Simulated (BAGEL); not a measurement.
# [CF3]− (SMILES F[C-](F)F) at B3LYP/6-31G(d) (density fitting with qzvpp-jkfit, spherical functions)

What is the energy change on altering one bond length of [CF3]− at B3LYP/6-31G* (density fitting with qzvpp-jkfit, spherical functions)? 

Program for the calculation: BAGEL 1.2.2.

## Step 1: The system as given

The species is [CF3]− (4 atoms), meant as a singlet with charge -1. SMILES: `F[C-](F)F`. The shape is that of a PBE0-D4/def2-TZVPD optimisation.

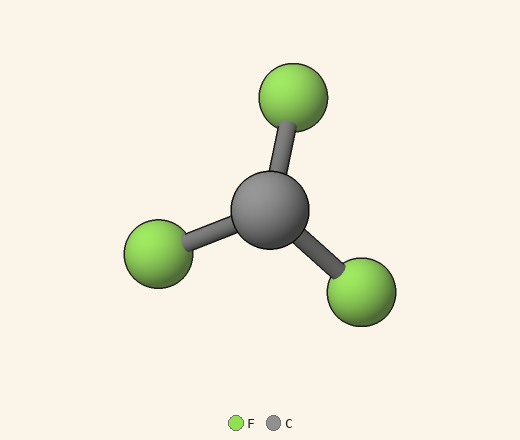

The structure, seen from a chosen angle (fluorine green, carbon grey).

## Step 2: The energy at B3LYP/6-31G(d) (density fitting with qzvpp-jkfit, spherical functions)

Contents of input.json:

```json
{ "bagel": [

{
  "title": "molecule",
  "basis": "6-31gs.json",
  "df_basis": "qzvpp-jkfit",
  "angstrom": true,
  "geometry": [
    { "atom": "F", "xyz": [   -1.222100,    0.038800,    0.331900 ] },
    { "atom": "C", "xyz": [   -0.066700,   -0.100500,   -0.481500 ] },
    { "atom": "F", "xyz": [    0.670200,   -1.034400,    0.293700 ] },
    { "atom": "F", "xyz": [    0.618700,    1.096100,   -0.144200 ] }
  ]
},
{ "title": "ks", "xc_func": "b3lyp", "charge": -1 },
{ "title": "print", "file": "orbitals.molden", "orbitals": true }

]}
```

The basis set 6-31G* is read from a file made from the Basis Set Exchange's data (not shown).

On the command line:

```
BAGEL_NUM_THREADS=1 BAGEL input.json > input.out
```

The log of the run:

```text
* using 1 threads per process

  ===============================================================
  ===============================================================

  *** Geometry ***

  { "atom" : "F", "xyz" : [     -2.309434,      0.073321,      0.627200 ] },
  { "atom" : "C", "xyz" : [     -0.126045,     -0.189917,     -0.909903 ] },
  { "atom" : "F", "xyz" : [      1.266494,     -1.954733,      0.555013 ] },
  { "atom" : "F", "xyz" : [      1.169174,      2.071329,     -0.272499 ] },

  Number of auxiliary basis functions:      306

  Since a DF basis is specified, we compute 2- and 3-index integrals:
    o Being stored without compression. Storage requirement is 0.008 GB

  Number of basis functions:       56
  Number of electrons      :       33

    * METHOD: MOLECULE                             0.06

  *** Kohn-Sham DFT ***

    * Removing 5794 points whose weight is below 1.00e-10
    * Grid points: 53830

  === Nuclear Repulsion ===
   119.4832275984

       - DIIS with orbital gradients will be used.

  === KS iteration (b3lyp / 6-31gs.json) ===
      0       -317.38865425          0.16672899           0.09
      1       -308.02461924          0.25891795           0.07
      2       -322.88943632          0.17228394           0.07
      3       -337.44086342          0.02136748           0.07
      4       -337.53678385          0.01201391           0.07
      5       -337.55309796          0.00796498           0.07
      6       -337.55959053          0.00597099           0.07
      7       -337.56619294          0.00073712           0.07
      8       -337.56630299          0.00010001           0.07
      9       -337.56630459          0.00008567           0.07
     10       -337.56630625          0.00001392           0.07
     11       -337.56630630          0.00000191           0.07
     12       -337.56630630          0.00000058           0.07
     13       -337.56630630          0.00000027           0.07
     14       -337.56630630          0.00000002           0.07
     15       -337.56630630          0.00000001           0.07
     16       -337.56630630          0.00000001           0.07
    * SCF iteration converged.

    * Permanent dipole moment:
           (   -0.072644,    -0.109622,    -0.522771) a.u.

    * METHOD: KS                                   1.31

    * METHOD: PRINT                                0.01

  ===============================================================
```

Run time: 1.5 s. Hardware: 1 thread of Arm Neoverse V2, shared host; peak memory 0.17 GiB.

## Step 3: The distorted shape at the same level

Contents of dft.json:

```json
{ "bagel": [

{
  "title": "molecule",
  "basis": "6-31gs.json",
  "df_basis": "qzvpp-jkfit",
  "angstrom": "true",
  "geometry": [
    { "atom": "F", "xyz": [      -1.332641,       0.178892,       0.215614 ] },
    { "atom": "C", "xyz": [      -0.177241,       0.039592,      -0.597786 ] },
    { "atom": "F", "xyz": [       0.670200,      -1.034400,       0.293700 ] },
    { "atom": "F", "xyz": [       0.508159,       1.236192,      -0.260486 ] }
  ]
},

{
  "title": "ks",
  "xc_func": "b3lyp",
  "charge": -1
},

{
  "title": "print",
  "file": "orbitals.molden",
  "orbitals": "true"
}

]}
```

The basis set 6-31G* is read from a file made from the Basis Set Exchange's data (not shown).

On the command line:

```
BAGEL_NUM_THREADS=1 BAGEL dft.json > dft.out
```

The log of the run:

```text
* using 1 threads per process

  ===============================================================
  ===============================================================

  *** Geometry ***

  { "atom" : "F", "xyz" : [     -2.518327,      0.338057,      0.407451 ] },
  { "atom" : "C", "xyz" : [     -0.334937,      0.074818,     -1.129652 ] },
  { "atom" : "F", "xyz" : [      1.266494,     -1.954733,      0.555013 ] },
  { "atom" : "F", "xyz" : [      0.960281,      2.336064,     -0.492247 ] },

  Number of auxiliary basis functions:      306

  Since a DF basis is specified, we compute 2- and 3-index integrals:
    o Being stored without compression. Storage requirement is 0.008 GB

  Number of basis functions:       56
  Number of electrons      :       33

    * METHOD: MOLECULE                             0.06

  *** Kohn-Sham DFT ***

    * Removing 5508 points whose weight is below 1.00e-10
    * Grid points: 54116

  === Nuclear Repulsion ===
   114.0461927787

       - DIIS with orbital gradients will be used.

  === KS iteration (b3lyp / 6-31gs.json) ===
      0       -317.26898218          0.16352603           0.09
      1       -306.88682328          0.25342321           0.08
      2       -322.48569871          0.16894476           0.07
      3       -337.39915034          0.02154712           0.07
      4       -337.47158718          0.02001221           0.07
      5       -337.52959365          0.01252471           0.07
      6       -337.53225752          0.01162365           0.07
      7       -337.55526240          0.00505763           0.07
      8       -337.56027252          0.00075050           0.07
      9       -337.56039018          0.00007965           0.07
     10       -337.56039177          0.00001959           0.07
     11       -337.56039187          0.00000832           0.07
     12       -337.56039189          0.00000438           0.07
     13       -337.56039189          0.00000135           0.07
     14       -337.56039189          0.00000045           0.07
     15       -337.56039189          0.00000026           0.07
     16       -337.56039189          0.00000006           0.07
     17       -337.56039189          0.00000002           0.07
     18       -337.56039189          0.00000001           0.07
    * SCF iteration converged.

    * Permanent dipole moment:
           (    0.167538,    -0.445306,    -0.339632) a.u.

    * METHOD: KS                                   1.48

    * METHOD: PRINT                                0.01

  ===============================================================
```

Wall time 1.7 s (1 thread of Arm Neoverse V2, shared host); peak memory 0.17 GiB.

## Step 4: Results

At B3LYP/6-31G* (density fitting with qzvpp-jkfit, spherical functions):

| quantity | value |
| --- | --- |
| first shape: total energy | -337.56631 Eh |
| first shape: HOMO energy | 1.92 eV |
| first shape: LUMO energy | 11.60 eV |
| first shape: HOMO–LUMO gap (to an unbound level, set by the basis) | 9.68 eV |
| distorted shape: total energy | -337.56039 Eh |
| distorted shape: HOMO energy | 1.13 eV |
| distorted shape: LUMO energy | 9.15 eV |
| distorted shape: HOMO–LUMO gap (to an unbound level, set by the basis) | 8.03 eV |
| energy change with the C2–F3 bond stretched from 1.420 to 1.633 Å | 0.161 eV |

**Reading.** With the C2–F3 bond stretched from 1.420 to 1.633 Å the energy rises by 0.16 eV (15.5 kJ/mol). The first shape isn't relaxed at this level, so the change isn't measured from a minimum. The HOMO (first shape) lies at positive energy, 1.92 eV, from the functional's self-interaction, a short basis or an electron that isn't bound; only total energies against the neutral tell. The HOMO (distorted shape) lies at positive energy, 1.13 eV, from the functional's self-interaction, a short basis or an electron that isn't bound; only total energies against the neutral tell.
